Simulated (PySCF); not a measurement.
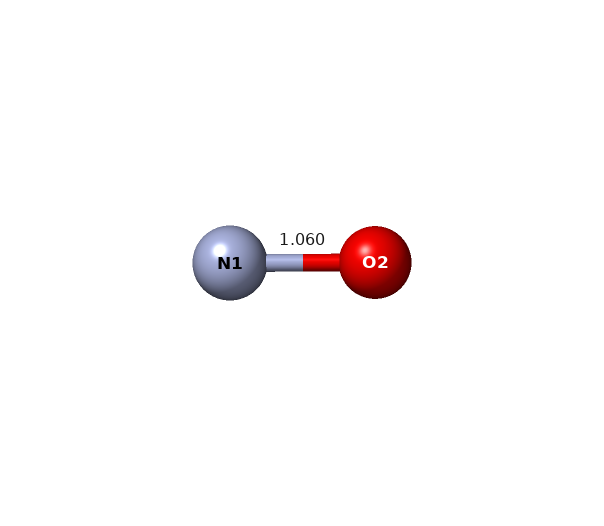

Bond lengths are marked in Å; every bond is drawn as one stick. Charge +1, singlet. The computed structure is the end point of a PBE0-D3(BJ)/def2-SVP optimisation. No frequency run is at hand to confirm it as a minimum.

### Assign a bond order to each marked bond.

N1–O2 triple. This is one Lewis structure.

### Write the SMILES.

N#[O+]

Timing: the PBE0-D3(BJ)/def2-SVP geometry optimisation behind this (2 atoms in its input) needed 0.75 s of wall time on one thread of Arm Neoverse V2, with a peak memory of 0.22 GiB. The host was shared, so the time is rough.
